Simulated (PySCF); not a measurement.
## Two runs on C3H8BNSi

System: C3H8BNSi, SMILES CC#CB[SiH2]N.
Method of run A: TDDFT PBE0/6-31G*, vertical, gas phase, core orbitals frozen in the response (PySCF 2.14.0).

The geometry comes from this level: PBE0-D3(BJ)/def2-SVP. Text and figures count atoms from 1; the logs count them from 0 in places.

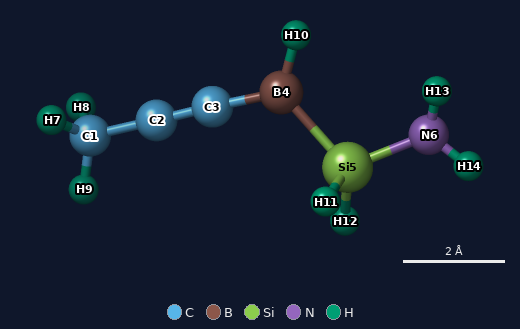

Fig. 1: The structure as given in the input (ball-and-stick view, seen at a tilt; atoms are numbered from 1 in the order of the input).

### Input, run A
```
{"job": {"kind": "uv", "xc": "PBE0", "basis": "6-31G*"}, "charge": 0, "multiplicity": 1}
C     -3.556801     0.373356    -0.165194
C     -2.131768     0.621608    -0.215000
C     -0.927824     0.847244    -0.263416
B      0.551210     1.073737    -0.309504
Si     1.841190    -0.362445     0.270801
N      3.403436    -0.064510    -0.435406
H     -4.046247     1.084754     0.519362
H     -4.004932     0.523564    -1.160702
H     -3.791892    -0.648867     0.169696
H      0.969158     2.160567    -0.648679
H      1.800726    -0.368937     1.783868
H      1.411038    -1.738371    -0.136802
H      3.750168     0.888457    -0.441371
H      4.163477    -0.714781    -0.268399
```

The first line tells a small driver script what to run in PySCF; the rest is the geometry in Å.

Command:
```bash
OMP_NUM_THREADS=1 python <driver script> task.json out
```

Hardware: 1 CPU thread, shared host.

### Output (run A)
```
coarse grid: 11992 points
cycle   1  E = -487.7708187952  dE =  3.970e-01  |g| = 5.008e-01  |ddm| = 3.452e+00
cycle   2  E = -487.7199348253  dE =  5.088e-02  |g| = 6.762e-01  |ddm| = 1.083e+00
cycle   3  E = -487.8268459298  dE = -1.069e-01  |g| = 1.639e-01  |ddm| = 7.051e-01
cycle   4  E = -487.8333123731  dE = -6.466e-03  |g| = 5.765e-02  |ddm| = 1.817e-01
cycle   5  E = -487.8341648998  dE = -8.525e-04  |g| = 1.485e-02  |ddm| = 6.408e-02
cycle   6  E = -487.8342231637  dE = -5.826e-05  |g| = 2.787e-03  |ddm| = 1.672e-02
cycle   7  E = -487.8342254465  dE = -2.283e-06  |g| = 7.608e-04  |ddm| = 3.826e-03
final grid: 110728 points
cycle   8  E = -487.7771783570  dE = -1.772e-05  |g| = 7.049e-03  |ddm| = 2.406e-02
cycle   9  E = -487.7771703953  dE =  7.962e-06  |g| = 9.231e-03  |ddm| = 1.476e-02
cycle  10  E = -487.7771904803  dE = -2.008e-05  |g| = 1.871e-03  |ddm| = 8.663e-03
cycle  11  E = -487.7771913973  dE = -9.170e-07  |g| = 4.318e-04  |ddm| = 1.897e-03
cycle  12  E = -487.7771914441  dE = -4.688e-08  |g| = 9.729e-05  |ddm| = 4.382e-04
cycle  13  E = -487.7771914463  dE = -2.191e-09  |g| = 2.390e-05  |ddm| = 9.935e-05
cycle  14  E = -487.7771914465  dE = -1.938e-10  |g| = 6.561e-06  |ddm| = 3.338e-05
converged SCF energy = -487.7771914465

Static polarisability (au): isotropic 77.103, principal 48.879 60.846 121.583

Singlet excitations
state   eV       nm        f      main configurations
  1   3.1189    397.5   0.00111   H->L 0.75, H-1->L 0.24
  2   3.8890    318.8   0.00345   H-1->L 0.74, H->L 0.25
  3   5.0630    244.9   0.09750   H-2->L 0.62, H-3->L 0.28
  4   5.1092    242.7   0.05004   H-3->L 0.69, H-2->L 0.24
  5   6.2525    198.3   0.03070   H-4->L 0.92
  6   6.4391    192.5   0.03106   H->L+1 0.60, H->L+2 0.18, H-1->L+1 0.16
  7   6.7809    182.8   0.01183   H-5->L 0.79, H-6->L 0.13
  8   7.0940    174.8   0.01526   H-2->L+1 0.36, H->L+2 0.31, H-1->L+1 0.14
  9   7.1821    172.6   0.12870   H-1->L+1 0.44, H-1->L+2 0.19, H-2->L+1 0.11
 10   7.2227    171.7   0.21811   H->L+2 0.36, H-2->L+1 0.25, H->L+1 0.15

Triplet excitations (Tamm-Dancoff, eV): 2.6527 3.5172 3.7424 4.4839
```

The input of run B differs as follows (lines with − go, lines with + come):
```diff
-"basis": "6-31G*"
+"basis": "def2-SVP"
```

What does this change do to the results?

The total energy of run B is 131.3 kcal/mol higher, which measures the change of settings and not a stability. The HOMO goes from −6.61 to −6.72 eV. The LUMO goes from −1.97 to −2.18 eV. The dipole moment goes from 1.31 to 1.27 D. The lowest excitation goes from 3.12 to 3.07 eV. The strongest computed line goes from 7.22 to 7.29 eV (the strongest in each run, whichever transition that is). The number of SCF iterations is the same. The basis functions go from 104 to 128.

### Output (run B)
```
coarse grid: 11992 points
cycle   1  E = -487.4481387928  dE =  3.534e-01  |g| = 4.813e-01  |ddm| = 3.923e+00
cycle   2  E = -487.3956432914  dE =  5.250e-02  |g| = 6.678e-01  |ddm| = 1.158e+00
cycle   3  E = -487.4996168759  dE = -1.040e-01  |g| = 1.572e-01  |ddm| = 7.191e-01
cycle   4  E = -487.5055654580  dE = -5.949e-03  |g| = 5.668e-02  |ddm| = 1.701e-01
cycle   5  E = -487.5063979043  dE = -8.324e-04  |g| = 1.398e-02  |ddm| = 6.086e-02
cycle   6  E = -487.5064496339  dE = -5.173e-05  |g| = 2.738e-03  |ddm| = 1.852e-02
cycle   7  E = -487.5064518647  dE = -2.231e-06  |g| = 7.345e-04  |ddm| = 4.366e-03
final grid: 110728 points
cycle   8  E = -487.5680025997  dE = -1.735e-05  |g| = 6.562e-03  |ddm| = 2.552e-02
cycle   9  E = -487.5679959034  dE =  6.696e-06  |g| = 8.501e-03  |ddm| = 1.433e-02
cycle  10  E = -487.5680129565  dE = -1.705e-05  |g| = 1.651e-03  |ddm| = 8.294e-03
cycle  11  E = -487.5680136739  dE = -7.174e-07  |g| = 3.772e-04  |ddm| = 1.623e-03
cycle  12  E = -487.5680137095  dE = -3.556e-08  |g| = 8.603e-05  |ddm| = 4.117e-04
cycle  13  E = -487.5680137113  dE = -1.841e-09  |g| = 1.995e-05  |ddm| = 1.038e-04
cycle  14  E = -487.5680137114  dE = -1.405e-10  |g| = 5.969e-06  |ddm| = 3.364e-05
converged SCF energy = -487.5680137114

Static polarisability (au): isotropic 81.398, principal 53.981 64.552 125.660

Singlet excitations
state   eV       nm        f      main configurations
  1   3.0737    403.4   0.00137   H->L 0.72, H-1->L 0.28
  2   3.7774    328.2   0.00388   H-1->L 0.71, H->L 0.28
  3   5.0187    247.0   0.03765   H-3->L 0.70, H-2->L 0.24
  4   5.0755    244.3   0.11057   H-2->L 0.61, H-3->L 0.27
  5   6.1121    202.9   0.03345   H-4->L 0.94
  6   6.4960    190.9   0.03005   H->L+1 0.52, H->L+2 0.30, H-1->L+1 0.10
  7   6.6836    185.5   0.01045   H-5->L 0.77, H-6->L 0.17
  8   7.0148    176.7   0.10432   H->L+2 0.47, H->L+1 0.22, H-2->L+1 0.12
  9   7.1827    172.6   0.06320   H-2->L+1 0.66, H->L+2 0.08
 10   7.2872    170.1   0.22166   H-1->L+1 0.51, H-1->L+2 0.23

Triplet excitations (Tamm-Dancoff, eV): 2.6009 3.5264 3.6582 4.4351
```

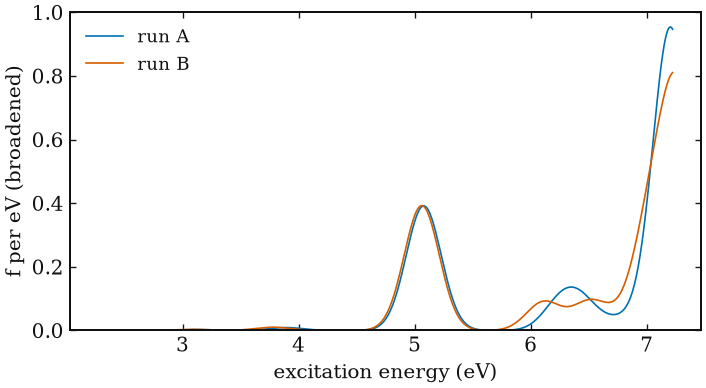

Fig. 2: Absorption of the two runs from their computed states, each broadened by a Gaussian of 0.35 eV full width; the range ends where the shorter list of states ends.

### The two runs side by side

```tsv
quantity	run A	run B
outcome	converged	converged
total energy (hartree)	−487.777191	−487.568014
HOMO (eV)	−6.61	−6.72
LUMO (eV)	−1.97	−2.18
dipole moment (D)	1.31	1.27
lowest excitation (eV)	3.12	3.07
SCF iterations	14	14
strongest computed line (eV)	7.22	7.29
basis functions	104	128
wall time (shared host)	12 s	21 s
```

Hardware used for the timed runs behind this: one thread of Arm Neoverse V1. The machines were shared with other jobs.
